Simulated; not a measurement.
## Run report: RuBr₂, single-point calculation

System: RuBr₂ (P-3m1, 3 atoms in the cell).
Method: DFT, PBEsol, dispersion d3bj, plane waves, PAW, spin-polarised.

The structure was built on a prototype by a generator; it need not be a known phase. Figures and captions count atoms from 1; the log counts them from 0 in places.

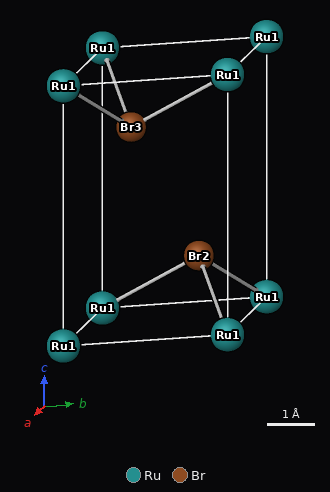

**Figure 1.** The input geometry (ball-and-stick view of the cell of the calculation, seen slightly off an axis; atoms are numbered from 1 in the order of the input). Near neighbours in the crystal (not all of them lie inside the picture): Ru has 6 Br at 2.50 Å; Br has 3 Ru at 2.50 Å.

Input file:
```yaml
crystal:
  lattice:
    - [3.724245878704, 2.886745777857e-11, 0.0]
    - [-1.862122939377, 3.225291540882, 0.0]
    - [0.0, 0.0, 5.799556787]
  atoms:
    - { symbol: Ru, position: [0.0, 0.0, 0.0] }
    - { symbol: Br, position: [0.3333333333333, 0.6666666666667, 0.2214045506] }
    - { symbol: Br, position: [0.6666666666667, 0.3333333333333, 0.7785954494] }
basis:
  ecutwfc: "450 eV"
  ecutrho_ratio: 4
kpoints:
  mp_grid: { grid: [10, 10, 6] }
hamiltonian:
  xc: pbesol
  dispersion: d3bj
scf:
  occupations: { method: gaussian, width: 0.05 }
output:
  forces: true
  stress: true
  write_density: true
  write_potential: true
  elf: true
  volumetric_format: npy
magnetization:
  spin_polarized: true
```

Run on 4 threads of an Arm (aarch64) CPU, shared host.

Launched with:
```bash
dft run input.yaml --threads 4 --pin off --max-ram 4096MiB --backend cpu --events-out ev --progress --plain --runs-dir out
```

The program's output:
```
band count auto-derived: 21 (N_el = 30.0; filled up to band 15; 19 by the electrons, moments and atoms)
Engine: dft, aarch64-unknown-linux-gnu
Pseudopotentials: kind: paw
Pseudopotential: Ru, paw, valence charge 16, recommended cutoff 420 eV (normal), Ru.paw
Pseudopotential: Br, paw, valence charge 7, recommended cutoff 420 eV (normal), Br.paw
Functional definition: PBEsol
  exchange = pbesol_x
  correlation = pbesol_c
Crystal: 3 atoms, lattice volume = 69.663 Å³
Basis set: ecut = 450 eV, 1497 PW (Γ), exchange–correlation on 54×54×90 points (8 copies of the dense FFT grid, shifted against one another)
Bands: 21, of which v1, the nominal top of the filled ones, is band 15 counted from 1 (14 counted from 0)
Symmetry: 12 space group operations
Space group: P-3m1 (ITA 164), of the structure as read, at distance tolerance 4.1e-5 Å
k-points: 72 of 600
Non-local potential: Ru, projectors of the file, l = 0: 3, l = 1: 2, l = 2: 2, l = 3: 1
Non-local potential: Br, projectors of the file, l = 0: 2, l = 1: 2, l = 2: 2
PAW form: soft (Blöchl's): semilocal exchange-correlation on the pseudo side does not see the compensation charge
PAW frozen core: Ru, regenerated for the run's functional, and the local potential with it (the file was generated under x = pbe(κ = 0.804, μ = 0.2195149727645171), c = pbe(β = 0.06672455060314922))
PAW frozen core: Br, regenerated for the run's functional, and the local potential with it (the file was generated under x = pbe(κ = 0.804, μ = 0.2195149727645171), c = pbe(β = 0.06672455060314922))
PAW one-centre angular grid: Ru, 590 points (default); XC on 64 Gauss nodes
PAW one-centre angular grid: Br, 110 points (default); XC on 64 Gauss nodes
Initial density: superposition of atomic densities (chi_scale 0.1, normalization cell, long waves kept (reshape's long-wave potential 0.05 eV rms))
Initial wavefunctions: pseudopotential atomic-orbital guess
Functional: x = pbesol(κ = 0.804, μ = 0.12345679012345678), c = pbesol(β = 0.046)
SCF iter   1: F=—  HF=-11292.042025 eV  |F-HF|=—  |Δ(HF+E_count)|=         —  Δρ=4.12e-2 (↑4.12e-2 ↓4.12e-2)  dr2=7.70e0  dr2_m=0.00e0  M=0.000 μB ∫|m|=0.000 μB  β_m=0.30  ethr=3.10e-3  ⟨swp⟩=6.6  Hψ=8003  notcnv=0
preconditioner: auto → Resta (q_TF=auto, 2.371 Å⁻¹)  ε∞=4.6  [insulator: Δε(μ)=1.002 eV  Ē_g=10.959 eV  σ=0.050 eV  W_gap=1.00  n_scr=22 (ndim 8)  ℏωp=20.9 eV  f_vac=0.034  D(μ)=0.00/eV (n_scr^D=0)  ε∞_Penn≈4.6]
spin=Collinear: Resta preconditioning applied to the charge; magnetization (m = ρ↑ − ρ↓) channel mixes plain (no charge-response kernel on spin).
SCF iter   2: F=—  HF=-11290.837362 eV  |F-HF|=—  |Δ(HF+E_count)|=    1.20e0  Δρ=2.53e-2 (↑2.53e-2 ↓2.53e-2)  dr2=1.08e0  dr2_m=0.00e0  M=0.000 μB ∫|m|=0.000 μB  β_m=0.36  ethr=3.10e-3  ⟨swp⟩=3.4  Hψ=3308  notcnv=0  defer=124
SCF iter   3: F=—  HF=-11286.602825 eV  |F-HF|=—  |Δ(HF+E_count)|=    4.23e0  Δρ=8.66e-2 (↑7.38e-2 ↓8.66e-2)  dr2=7.02e-1  dr2_m=3.83e0  M=3.979 μB ∫|m|=3.982 μB  ethr=3.10e-3  ⟨swp⟩=1.4  Hψ=2055  notcnv=0  defer=123
Mixer restart at iter 3: flushing history
SCF iter   4: F=—  HF=-11289.303482 eV  |F-HF|=—  |Δ(HF+E_count)|=         —  Δρ=6.00e-2 (↑6.00e-2 ↓5.49e-2)  dr2=1.98e-1  dr2_m=2.04e0  M=0.725 μB ∫|m|=0.897 μB  β_m=0.36  ethr=2.34e-3  ⟨swp⟩=4.1  Hψ=7683  notcnv=0  defer=145
SCF iter   5: F=—  HF=-11289.854660 eV  |F-HF|=—  |Δ(HF+E_count)|=   5.51e-1  Δρ=4.99e-2 (↑4.99e-2 ↓4.90e-2)  dr2=1.63e-1  dr2_m=1.49e0  M=0.151 μB ∫|m|=0.509 μB  β_m=0.49  ethr=6.61e-4  ⟨swp⟩=2.2  Hψ=5830  notcnv=0  defer=200
SCF iter   6: F=—  HF=-11290.621401 eV  |F-HF|=—  |Δ(HF+E_count)|=   7.67e-1  Δρ=1.08e-2 (↑1.08e-2 ↓9.55e-3)  dr2=3.63e-1  dr2_m=7.32e-3  M=0.000 μB ∫|m|=0.055 μB  β_m=0.54  ethr=5.43e-4  ⟨swp⟩=2.6  Hψ=6038  notcnv=0  defer=201
Mixer restart at iter 6: flushing history
SCF iter   7: F=—  HF=-11290.564629 eV  |F-HF|=—  |Δ(HF+E_count)|=         —  Δρ=4.89e-3 (↑4.89e-3 ↓4.89e-3)  dr2=1.99e-2  dr2_m=0.00e0  M=0.000 μB ∫|m|=0.000 μB  β_m=0.54  ethr=5.43e-4  ⟨swp⟩=6.2  Hψ=5736  notcnv=0  defer=72
SCF iter   8: F=—  HF=-11290.560767 eV  |F-HF|=—  |Δ(HF+E_count)|=   3.86e-3  Δρ=2.39e-3 (↑2.39e-3 ↓2.39e-3)  dr2=3.82e-3  dr2_m=0.00e0  M=0.000 μB ∫|m|=0.000 μB  β_m=0.70  ethr=6.64e-5  ⟨swp⟩=1.0  Hψ=2088  notcnv=0  defer=75
SCF iter   9: F=—  HF=-11290.560493 eV  |F-HF|=—  |Δ(HF+E_count)|=   2.74e-4  Δρ=7.15e-4 (↑7.15e-4 ↓7.15e-4)  dr2=2.00e-3  dr2_m=0.00e0  M=0.000 μB ∫|m|=0.000 μB  β_m=0.60  ethr=1.27e-5  ⟨swp⟩=2.0  Hψ=2544  notcnv=0  defer=75
SCF iter  10: F=—  HF=-11290.560182 eV  |F-HF|=—  |Δ(HF+E_count)|=   3.11e-4  Δρ=1.43e-4 (↑1.43e-4 ↓1.43e-4)  dr2=3.33e-5  dr2_m=0.00e0  M=0.000 μB ∫|m|=0.000 μB  β_m=0.71  ethr=6.65e-6  ⟨swp⟩=2.0  Hψ=1608  notcnv=0  defer=75
SCF iter  11: F=—  HF=-11290.560210 eV  |F-HF|=—  |Δ(HF+E_count)|=   2.79e-5  Δρ=2.99e-5 (↑2.99e-5 ↓2.99e-5)  dr2=3.89e-6  dr2_m=0.00e0  M=0.000 μB ∫|m|=0.000 μB  β_m=0.85  ethr=1.11e-7  ⟨swp⟩=2.0  Hψ=1963  notcnv=0  defer=75
SCF iter  12: F=—  HF=-11290.560217 eV  |F-HF|=—  |Δ(HF+E_count)|=   7.60e-6  Δρ=7.01e-6 (↑7.01e-6 ↓7.01e-6)  dr2=2.67e-7  dr2_m=0.00e0  M=0.000 μB ∫|m|=0.000 μB  β_m=0.93  ethr=1.30e-8  ⟨swp⟩=2.0  Hψ=2100  notcnv=0  defer=75
SCF iter  13: F=-11290.560218 eV  HF=-11290.560218 eV  |F-HF|=1.16e-8  |Δ(HF+E_count)|=   3.65e-7  Δρ=1.59e-6 (↑1.59e-6 ↓1.59e-6)  dr2=7.12e-9  dr2_m=0.00e0  M=0.000 μB ∫|m|=0.000 μB  ethr=3.33e-10  ⟨swp⟩=14.9  Hψ=12362  notcnv=0
SCF 1 converged in 13 iterations: F = -11290.560218 eV  dr2 = 7.12e-9
  greatest PAW one-centre occupation: 0.999 electrons in one spin orbital (limit 2), on the Ru atom at site 0 (counted from 0), in its partial waves of l = 0
```

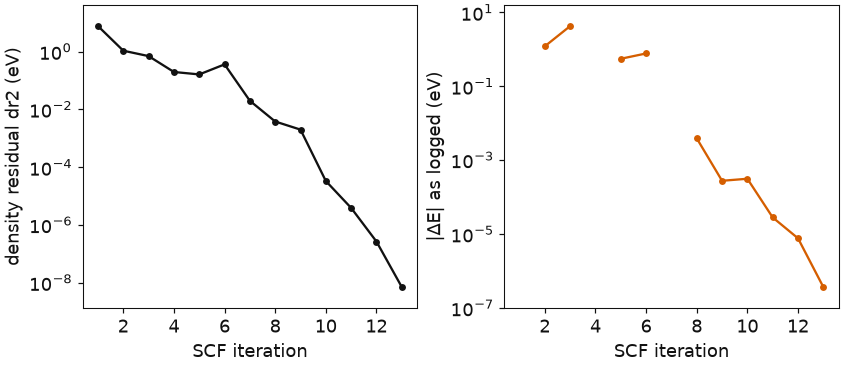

**Figure 2.** Convergence of the self-consistent field: density residual dr2 and size of the energy change against the SCF iteration. The residual comes down, with one marked jump up, by a factor of about 2, at step 6.

```
SCF converged after 13 iterations
Magnetization: 0.0000 μB (15.0000 up, 15.0000 down)
Absolute magnetization: 0.0000 μB (∫|ρ↑−ρ↓|)
Spin contamination: 0.0000 ħ² per cell (⟨S²⟩ above its minimum at these occupations)
Per-site moments (μB) at R_I (Å): [(0.0, 1.0330729367648133), (0.0, 1.0330729367648135), (0.0, 1.0330729367648133)]
Free energy (F): -11290.560218 eV
Harris-Foulkes:  -11290.560218 eV  (|F-HF|=1.16e-8)
Internal energy: -11290.560218 eV  (E = F + TS)
E sigma→0 (E₀):  -11290.560218 eV
Fermi energy:    9.116317 eV
--- Per-component energies (eV) ---
  E_band       = -263.719538
  E_kinetic    = 784.436013
  E_local      = -3224.504913  (includes V_loc(G=0)·N_el)
  E_nonlocal   = 489.853599
  E_hartree    = 1190.250862
  E_xc         = -711.615680
  E_vxc        = -445.412403  (∫ρ·V_xc dr)
  E_paw        = -7807.429640  (= ΣΔE_a)
  E_vpaw       = -248.592274  (= ΣTr[D̂ρ^β])
  E_aug_tail   = -0.000062  (compensation charges beyond the density's cutoff)
  E_ewald      = -2011.128064
  E_disp       = -0.860170  (pairwise vdW)
  E_core_change = 0.437837  (= ΣΔE_core)
  E_smearing   = -0.000000  (= −TS)
  E_closure    = -0.000000  (closes the sum)
  Σ components = -11290.560218   (vs F -11290.560218, Δ=0.00e0)
--- Forces (eV/Å), atoms counted from 1 ---
  atom   1  Ru    -0.00000000     0.00000000     0.00000000
  atom   2  Br     0.00000000     0.00000000     0.01513789
  atom   3  Br    -0.00000000    -0.00000000    -0.01513789
  max |Σ_I F_I| component: 9.25e-18 eV/Å
--- Stress (GPa, compression-positive) ---
       -2.003991      -0.000000       0.000000
       -0.000000      -2.003991       0.000000
       -0.000000       0.000000      -2.092365
  P = ⅓ Tr σ = -2.0334 GPa (-20.334 kbar)
--- Band table (eV; the first three rows and the last of 144) ---
  k-point 0 ↑: bands = ["-63.2403", "-33.3448", "-33.3448", "-33.2770", "-8.5188", "-7.2755", "2.0250", "3.1124", "3.1124", "5.9380", "5.9380", "6.3413", "7.2929", "7.2929", "8.3014", "10.5053", "10.5053", "12.0504", "12.8565", "16.6106", "16.6106"]
  k-point 1 ↑: bands = ["-63.2403", "-33.3448", "-33.3448", "-33.2770", "-8.4884", "-7.3220", "2.1889", "3.1197", "3.1197", "5.9134", "5.9134", "5.9679", "7.2900", "7.2900", "8.3557", "10.5519", "10.5519", "12.4548", "12.9454", "16.5899", "16.5899"]
  k-point 2 ↑: bands = ["-63.2404", "-33.3448", "-33.3448", "-33.2770", "-8.4199", "-7.4223", "2.5989", "3.1344", "3.1344", "5.2278", "5.8649", "5.8649", "7.2838", "7.2838", "8.4160", "10.6469", "10.6469", "13.1289", "13.4158", "16.5375", "16.5375"]
  k-point 71 ↓: bands = ["-63.2388", "-33.3712", "-33.3647", "-33.2702", "-7.4875", "-7.4696", "2.4069", "2.5742", "2.9831", "4.0618", "4.4215", "4.6199", "7.7087", "8.2463", "8.3036", "10.1483", "10.3586", "14.9047", "15.2903", "15.8245", "16.0833"]
```

File rho_z.tsv:
```
# z_ang	rho[e/angstrom^3]	rho_spin[e/angstrom^3]
# format = dft-planar-average/11
# lattice	3.724245879	0.000000000	0.000000000
# lattice	-1.862122939	3.225291541	0.000000000
# lattice	0.000000000	0.000000000	5.799556787
# sites	3
# site	44	0.000000000	0.000000000	0.000000000
# site	35	-0.000000000	2.150194361	1.284048264
# site	35	1.862122939	1.075097180	4.515508523
0.000000	1.283894e0	0.000000e0
0.128879	1.229878e0	0.000000e0
0.257758	1.095075e0	0.000000e0
0.386637	9.287675e-1	0.000000e0
0.515516	7.659677e-1	0.000000e0
0.644395	6.297820e-1	0.000000e0
0.773274	5.337444e-1	0.000000e0
0.902153	4.743712e-1	0.000000e0
1.031032	4.340896e-1	0.000000e0
1.159911	4.013049e-1	0.000000e0
1.288790	3.760418e-1	0.000000e0
1.417669	3.580407e-1	0.000000e0
1.546548	3.436402e-1	0.000000e0
1.675428	3.244687e-1	0.000000e0
1.804307	2.917041e-1	0.000000e0
1.933186	2.441089e-1	0.000000e0
2.062065	1.895313e-1	0.000000e0
2.190944	1.387959e-1	0.000000e0
2.319823	9.826538e-2	0.000000e0
2.448702	6.918756e-2	0.000000e0
2.577581	4.982087e-2	0.000000e0
2.706460	3.820633e-2	0.000000e0
2.835339	3.276639e-2	0.000000e0
2.964218	3.276639e-2	0.000000e0
3.093097	3.820633e-2	0.000000e0
3.221976	4.982087e-2	0.000000e0
3.350855	6.918756e-2	0.000000e0
3.479734	9.826538e-2	0.000000e0
3.608613	1.387959e-1	0.000000e0
3.737492	1.895313e-1	0.000000e0
3.866371	2.441089e-1	0.000000e0
3.995250	2.917041e-1	0.000000e0
4.124129	3.244687e-1	0.000000e0
4.253008	3.436402e-1	0.000000e0
4.381887	3.580407e-1	0.000000e0
4.510766	3.760418e-1	0.000000e0
4.639645	4.013049e-1	0.000000e0
4.768524	4.340896e-1	0.000000e0
4.897404	4.743712e-1	0.000000e0
5.026283	5.337444e-1	0.000000e0
5.155162	6.297820e-1	0.000000e0
5.284041	7.659677e-1	0.000000e0
5.412920	9.287675e-1	0.000000e0
5.541799	1.095075e0	0.000000e0
5.670678	1.229878e0	0.000000e0
```

File v_z.tsv:
```
# z_ang	v_es[eV]	v_tot_up[eV]	v_tot_dn[eV]
# format = dft-planar-average/11
# xc	pbesol
# density_cutoff_ev	1800
# datasets	Ru=:simpson_from_first_knot:soft:shift=-789949	Br=:simpson_from_first_knot:soft:shift=-391250
# lattice	3.724245879	0.000000000	0.000000000
# lattice	-1.862122939	3.225291541	0.000000000
# lattice	0.000000000	0.000000000	5.799556787
# sites	3
# site	44	0.000000000	0.000000000	0.000000000
# site	35	-0.000000000	2.150194361	1.284048264
# site	35	1.862122939	1.075097180	4.515508523
0.000000	-5.342607e0	-1.849249e1	-1.849249e1
0.128879	-4.969735e0	-1.807698e1	-1.807698e1
0.257758	-3.868708e0	-1.685775e1	-1.685775e1
0.386637	-2.341459e0	-1.515976e1	-1.515976e1
0.515516	-1.046568e0	-1.366442e1	-1.366442e1
0.644395	-4.404442e-1	-1.287231e1	-1.287231e1
0.773274	-5.423174e-1	-1.289948e1	-1.289948e1
0.902153	-1.132381e0	-1.357450e1	-1.357450e1
1.031032	-1.850331e0	-1.445119e1	-1.445119e1
1.159911	-2.275216e0	-1.494866e1	-1.494866e1
1.288790	-2.188765e0	-1.469975e1	-1.469975e1
1.417669	-1.502808e0	-1.354792e1	-1.354792e1
1.546548	-1.747282e-1	-1.148887e1	-1.148887e1
1.675428	1.785222e0	-8.654331e0	-8.654331e0
1.804307	4.252053e0	-5.312978e0	-5.312978e0
1.933186	6.888111e0	-1.883978e0	-1.883978e0
2.062065	9.169326e0	1.139870e0	1.139870e0
2.190944	1.069792e1	3.393833e0	3.393833e0
2.319823	1.154671e1	4.920849e0	4.920849e0
2.448702	1.208424e1	6.066962e0	6.066962e0
2.577581	1.245244e1	6.944477e0	6.944477e0
2.706460	1.266796e1	7.509621e0	7.509621e0
2.835339	1.276811e1	7.766693e0	7.766693e0
2.964218	1.276811e1	7.766693e0	7.766693e0
3.093097	1.266796e1	7.509621e0	7.509621e0
3.221976	1.245244e1	6.944477e0	6.944477e0
3.350855	1.208424e1	6.066962e0	6.066962e0
3.479734	1.154671e1	4.920849e0	4.920849e0
3.608613	1.069792e1	3.393833e0	3.393833e0
3.737492	9.169326e0	1.139870e0	1.139870e0
3.866371	6.888111e0	-1.883978e0	-1.883978e0
3.995250	4.252053e0	-5.312978e0	-5.312978e0
4.124129	1.785222e0	-8.654331e0	-8.654331e0
4.253008	-1.747282e-1	-1.148887e1	-1.148887e1
4.381887	-1.502808e0	-1.354792e1	-1.354792e1
4.510766	-2.188765e0	-1.469975e1	-1.469975e1
4.639645	-2.275216e0	-1.494866e1	-1.494866e1
4.768524	-1.850331e0	-1.445119e1	-1.445119e1
4.897404	-1.132381e0	-1.357450e1	-1.357450e1
5.026283	-5.423174e-1	-1.289948e1	-1.289948e1
5.155162	-4.404442e-1	-1.287231e1	-1.287231e1
5.284041	-1.046568e0	-1.366442e1	-1.366442e1
5.412920	-2.341459e0	-1.515976e1	-1.515976e1
5.541799	-3.868708e0	-1.685775e1	-1.685775e1
5.670678	-4.969735e0	-1.807698e1	-1.807698e1
```

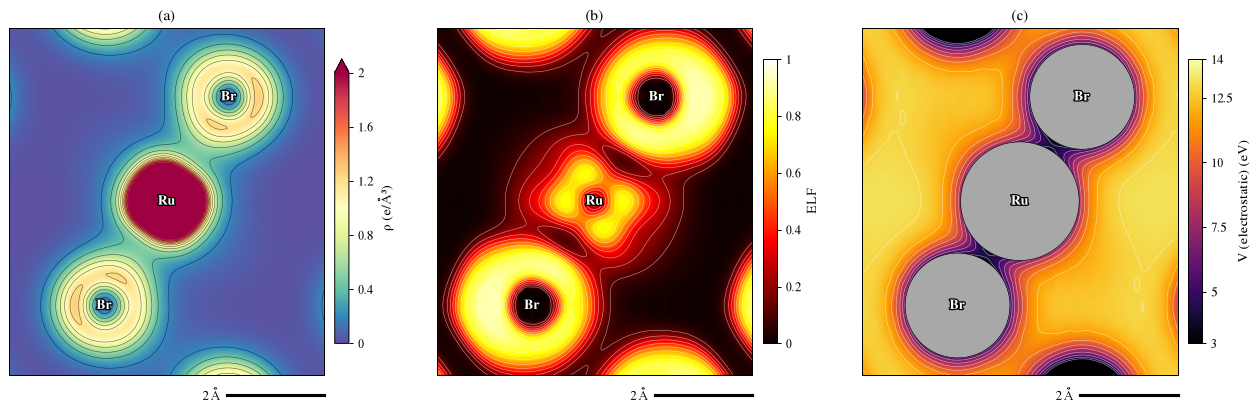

**Figure 3.** (a) valence electron density; (b) electron localisation function; (c) electrostatic potential energy of an electron on the (110) plane of the conventional cell. Grey discs, where drawn, cover atomic cores. The plane passes through Ru and Br nuclei. Ru–Br (2.50 Å): ρ at the midpoint is about 0.49 e/Å³; the ELF is about 0.40 at the midpoint. Away from the nuclei the density in this plane falls to 0.008 e/Å³ at its lowest. The strong features right at Ru lie inside the PAW spheres (semicore, d or f shells) and say nothing about bonding. Outside the cores the potential energy rises away from the atoms and is highest about 2.7 Å from the nearest atoms; outside the discs it spans about 10 eV, and its zero is arbitrary. The fields are those of the smooth PAW valence density.

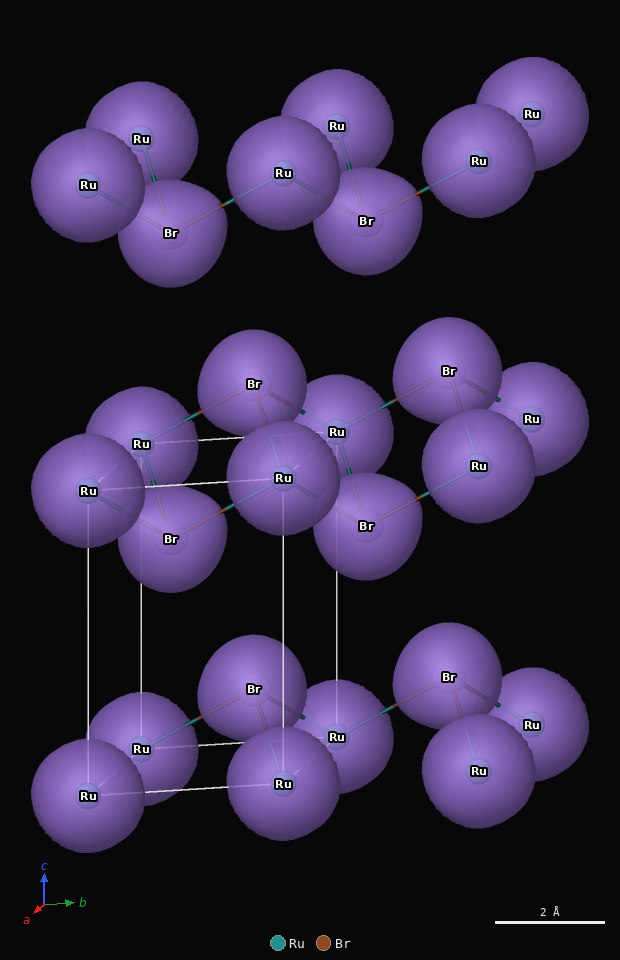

**Figure 4.** Isosurface of the valence electron density at 0.6 e/Å³ (purple), seen slightly off an axis. Sticks mark near contacts. The outline is the cell set on symmetry axes. At this value the density breaks into separate islands; it holds about 70 % of the electrons treated as valence (semicore included). It is pinched off along the Ru–Br (2.50 Å) contacts. On the grid the lowest density along these lines, outside the cores, is 0.47 e/Å³ (Ru–Br, 2.50 Å).

Key numbers:

- outcome: converged
- space group (tolerance 0.01 Å): P-3m1 (164)
- electrons treated: 30
- free energy: −11290.5602 eV
- Fermi energy: 9.116 eV
- gap on the k-point mesh: 0.81 eV
- net moment of the cell: 0.00 μB
- integrated absolute moment: 0.00 μB
- pressure: −2.03 GPa
- largest force (length of the vector): 0.015 eV/Å
- wall time: 8.2 s (CPU time 28 s)
- peak memory: 0.48 GiB

Remarks:

Settings chosen away from the usual ones: hamiltonian.dispersion = "d3bj", basis.ecutwfc = "450 eV", magnetization = {"spin_polarized": true}. Warnings of the run: spin is on but no starting moments are given.
